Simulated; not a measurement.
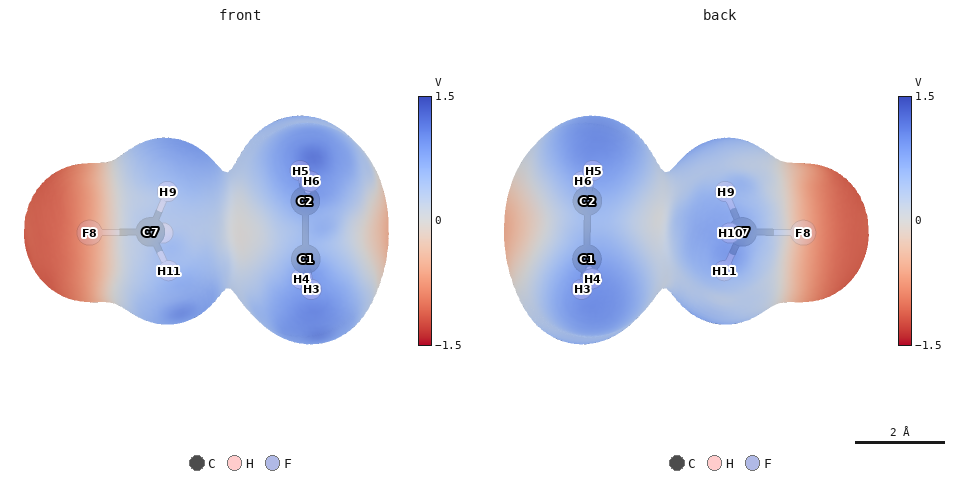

The picture shows: C2H4···CH3F (SMILES C=C.CF). The molecular electrostatic potential painted on the density surface at 0.002 e/bohr³, seen from the front and from behind; the colour scale runs from red (negative) to blue (positive).

Geometry: PBE0-D4/def2-TZVP.

All numbers below come from RKS PBE0-D4/def2-TZVPPD.

Input

```
crystal:
  periodic: [false, false, false]
  atoms:
    - {symbol: C, position_ang: [-0.521837, -0.733192, -1.507732]}
    - {symbol: C, position_ang: [0.253583, 0.321867, -1.700016]}
    - {symbol: H, position_ang: [-0.115400, -1.737903, -1.461397]}
    - {symbol: H, position_ang: [-1.596456, -0.637252, -1.394206]}
    - {symbol: H, position_ang: [-0.153569, 1.326043, -1.751903]}
    - {symbol: H, position_ang: [1.327477, 0.225212, -1.819449]}
    - {symbol: C, position_ang: [0.156407, 0.239291, 1.867729]}
    - {symbol: F, position_ang: [0.263087, 0.417698, 3.230014]}
    - {symbol: H, position_ang: [0.989131, 0.743495, 1.372913]}
    - {symbol: H, position_ang: [-0.788684, 0.663225, 1.522680]}
    - {symbol: H, position_ang: [0.186263, -0.828483, 1.641466]}
basis:
  gaussian: {orbitals: "def2-TZVPPD.json"}
hamiltonian: {xc: pbe0, dispersion: d4}
output: {orbitals: {seedname: orbitals}}
```

Run with:

```sh
dft run in.yaml --threads 4 --pin off --events-out ev --progress --plain --max-ram 9574MiB
```

Q: Where is the surface potential most negative and most positive?

A: The most negative region (about −1.1 V, or −25 kcal/mol for a unit charge) lies over F8, the most positive (about +1.1 V, or +25 kcal/mol for a unit charge) over H3, H6 and H11.

Timing: the PBE0-D4/def2-TZVPPD run behind this (11 atoms in its input) needed 2 s on 4 threads of Intel Xeon Platinum 8488C. The host was shared, so the time is rough. The program was a development build.
